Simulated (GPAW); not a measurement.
# Quasiparticle gap of GaP (honeycomb monolayer) in GPAW, part 2 of 2

How does a plane-wave GW calculation on GaP (honeycomb monolayer) run from the first input to the gap?

GPAW 26.7.0; LDA and many-body steps on it, plane waves. Known limits of the many-body steps: not at the basis limit; no spin-orbit coupling.

So far. Step 4 (Bands along the symmetry lines): The gap is 1.854 eV, as in the run before at this level. Step 5 (Empty states on the mesh, 9×9×1 mesh, 342 bands): On this mesh the gap is 1.854 eV.

## Step 6: Screening and self-energy, 9×9×1 mesh, 154 bands, screening to 60 eV

G0W0 replaces the xc potential by the self-energy, built once from these orbitals. Only a window of levels is corrected, while the sums run over the empty bands that the input names.

This step: G0W0 on LDA, plane waves, PAW.

run.py

```python
import json
import numpy as np
from gpaw.mpi import world
from gpaw.response.g0w0 import G0W0

gw = G0W0('full.gpw',
    filename='gw',
    kpts=[0, 6],
    bands=(2, 6),
    ecut=60,
    nbands=154,
    truncation='2D',
    integrate_gamma='sphere',
    q0_correction=True,
    frequencies={'type': 'nonlinear', 'domega0': 0.15, 'omega2': 15.0},
    eta=0.1,
    nblocksmax=True)
gw.calculate()
res = {mode: {k: v for k, v in r.items() if k != 'sigma_eskwn'}
       for mode, r in gw.all_results.items()}

if world.rank == 0:
    with open('result.json', 'w') as f:
        json.dump(res, f, default=lambda x: x.tolist())
```

Started as:

```
mpirun -n 4 gpaw python run.py
```

Numbers of over 12 decimals in the logs are rounded to 6 here.

The log of the run:

```text
Using integrator: PointIntegrator
NonLinearFrequencyDescriptor(from 0.000 to 72.497 eV, 162 points)
Nonperiodic BCs:  [False False  True]
Using integrator: PointIntegrator
NonLinearFrequencyDescriptor(from 0.000 to 72.497 eV, 162 points)
Nonperiodic BCs:  [False False  True]
Applying analytical 2D correction to W:
    Evaluating Gamma point contribution to W on a 13x13x1 grid
  ___  _ _ _
 |   || | | |
 | | || | | |
 |__ ||_____|
 |___|

BZ k-points: Symmetries present (total): 6

  [... matrices ...]
81 k-points: 9 x 9 x 1 Monkhorst-Pack grid
12 k-points in the irreducible part of the Brillouin zone
       k-points in crystal coordinates                weights
   0:     0.00000000    0.00000000    0.00000000          1/81
   1:     0.11111111    0.00000000    0.00000000          6/81
   2:     0.22222222   -0.11111111    0.00000000          6/81
   3:     0.22222222    0.00000000    0.00000000          6/81
   4:     0.33333333   -0.11111111    0.00000000         12/81
   5:     0.33333333    0.00000000    0.00000000          6/81
   6:     0.33333333    0.33333333    0.00000000          2/81
   7:     0.44444444   -0.22222222    0.00000000          6/81
   8:     0.44444444   -0.11111111    0.00000000         12/81
   9:     0.44444444    0.00000000    0.00000000          6/81
          ...
  11:     0.44444444    0.44444444    0.00000000          6/81

Distributing spins, k-points and bands (1 x 2 x 4) over 1 process
Number of blocks: 4

Quasi particle states:
k-points (IBZ indices): [0, 6]
Band range: (2, 6)
  [... matrices ...]
Computational parameters:
Plane wave cut-off: 60 eV
Number of bands: 154
Coulomb cutoff: 2D
Broadening: 0.1 eV

fxc modes: GW
Kernel: RPA
Using full-frequency real axis integration
Summing all q:

Calculating screened Coulomb potential
2D Coulomb truncation
NonLinearFrequencyDescriptor(from 0.000 to 72.497 eV, 162 points)
Removing empty qpoint cache files...

Calculating chi0 body with:
    Ground state adapter containing:
    Number of spins: 1
    Number of kpoints: 81
    Number of irreducible kpoints: 12
    Number of completely occupied states: 4
    Number of partially occupied states: 4
    Occupied states memory: 1.3671875 M / cpu

    Linear response parametrization:
    q_c: [0.0, 0.0, 0.0]
    Number of frequency points: 162
    Planewave cutoff: 60.0
    Number of bands: 154
    Number of planewaves: 177
    Broadening (eta): 0.1
    comm.size: 4
    kncomm.size: 1
    blockcomm.size: 4

    Memory estimate of potentially large arrays:
        chi0_wGG: 19.360725 M / cpu
Integrating chi0 body.

Symmetries of q_c:
    Direct symmetries (Uq -> q): 6
    Indirect symmetries (TUq -> q): 6
In total 12 allowed symmetries.

  [... matrices ...]
12 groups of equivalent kpoints. 85.185185% reduction.

Integral kind: spectral function
Integrating chi0 head and wings.

Symmetries of q_c:
    Direct symmetries (Uq -> q): 6
    Indirect symmetries (TUq -> q): 6
In total 12 allowed symmetries.

  [... matrices ...]
12 groups of equivalent kpoints. 85.185185% reduction.

Integral kind: spectral function wings

Calculating chi0 body with:
    Ground state adapter containing:
    Number of spins: 1
    Number of kpoints: 81
    Number of irreducible kpoints: 12
    Number of completely occupied states: 4
    Number of partially occupied states: 4
    Occupied states memory: 1.3671875 M / cpu

[... the further q-points ...]

Results:
f:      Occupation numbers
eps:     KS-eigenvalues [eV]
vxc:     KS vxc [eV]
exx:     Exact exchange [eV]
sigma:   Self-energies [eV]
dsigma:  Self-energy derivatives
Z:       Renormalization factors
qp:      QP-energies [eV]

k-point 0 (0): (0.000, 0.000, 0.000)                GW
band       f     eps     vxc     exx   sigma  dsigma       Z      qp
                                                                   GW
   2   1.000  -3.213 -15.063 -16.687   1.052  -0.353   0.739  -3.636
   3   1.000  -3.213 -15.063 -16.687   1.052  -0.353   0.739  -3.636
   4   0.000  -0.970 -14.580 -10.139  -2.668  -0.330   0.752   0.364
   5   0.000   0.946  -6.407  -3.288  -2.321  -0.285   0.778   1.568

k-point 1 (6): (0.333, 0.333, 0.000)                GW
band       f     eps     vxc     exx   sigma  dsigma       Z      qp
                                                                   GW
   2   1.000  -6.496 -12.522 -15.549   2.306  -0.515   0.660  -6.972
   3   1.000  -2.824 -12.539 -14.266   0.973  -0.404   0.712  -3.362
   4   0.000  -0.731 -10.514  -6.530  -2.681  -0.355   0.738   0.231
   5   0.000   2.778  -7.982  -3.900  -3.246  -0.306   0.766   3.418
```

The job ended after 82 s (4 MPI ranks of Arm Neoverse V2, shared host; peak memory 1.4 GiB).

This step gave:

```
G0W0 gap on the points computed              : 3.592 eV
least direct G0W0 gap on the computed points : 3.592 eV
Z at the valence top                         : 0.7121
Z at the conduction bottom                   : 0.7378
starting gap on the mesh                     : 1.854 eV
k of the valence top                         : 0.3333, 0.3333, 0
k of the conduction bottom                   : 0.3333, 0.3333, 0
```

The gap on the mesh goes from 1.85 eV to 3.59 eV, a correction of +1.74 eV.

Limits: finite bands, cutoff and mesh; no spin-orbit coupling. v1 is the top filled band, c1 the lowest empty one. The levels before and after the correction (eV, zero at the valence-band top of each column):

```tsv
	conduction bottom	valence top
Kohn-Sham	1.85	0.00
G0W0	3.59	0.00
```

```tsv
	level	energy (eV)
Kohn-Sham	(0.333 0.333 0) v2	-3.672
Kohn-Sham	(0.333 0.333 0) v1	0.000
Kohn-Sham	(0.333 0.333 0) c1	2.093
Kohn-Sham	(0.333 0.333 0) c2	5.602
G0W0	(0.333 0.333 0) v2	-3.610
G0W0	(0.333 0.333 0) v1	0.000
G0W0	(0.333 0.333 0) c1	3.592
G0W0	(0.333 0.333 0) c2	6.780
```

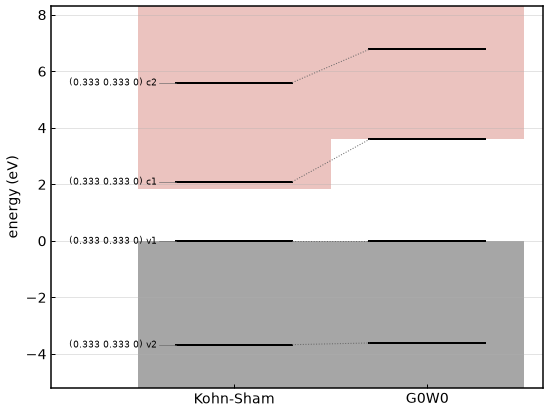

Levels before and after the correction. Shaded: valence and conduction bands.

## Step 7: Where the time went

Times are wall times on 4 MPI ranks of Arm Neoverse V2, shared host, good to a factor of about two.

```tsv
step	time	share	memory (GiB)
relaxation	12 s	6 %	0.81
ground state	3.9 s	2 %	0.59
bands along the symmetry lines	4.9 s	3 %	0.71
empty states on the mesh	77 s	43 %	3.9
screening and self-energy	82 s	46 %	1.4
```

## Step 8: Outcome

* LDA gap: 1.85 eV, indirect
* G0W0 gap on the mesh: 3.59 eV
* GW settings: 9×9×1 mesh, 154 bands, screening to 60 eV, full frequency, Hilbert transform
* known limits: not at the basis limit; no spin-orbit coupling

What this shows: G0W0 moves the gap on the mesh from 1.85 eV to 3.59 eV (+1.74 eV), with Z of 0.71 and 0.74 at the edges. Only 2 of the mesh's irreducible points were corrected, so a valley elsewhere could overtake. Bands and cutoff are finite, so the gap is not at the basis limit. The miss can reach some tenths of an eV and take either sign; the mesh is an error of its own. These stock PAW sets were not made for GW; the filled d or f shell of Ga lies in the frozen core, which bears on start and correction. In the G0W0 run levels were corrected at 2 k points alone, so a gap called «on the mesh» is the least over those, and an edge elsewhere would be missed. The many-body steps are scalar-relativistic: spin-orbit coupling is not in them.

[Paths, hosts, dates, memory and timing lines, banners, echoed tables and standing remarks are left out of the program output.]

[Logs are printed without paths, hosts, clocks, repeated set-up lines and the standing remarks that a program may print on its own settings, such as how far it seeks lower states.]

[Runs of the session that timed out or met a known fault of the program may be left out.]

[Hosts, paths, dates, database ids (printed as entryN), source tags and the programs' standing remarks are cut or masked in the printed files.]
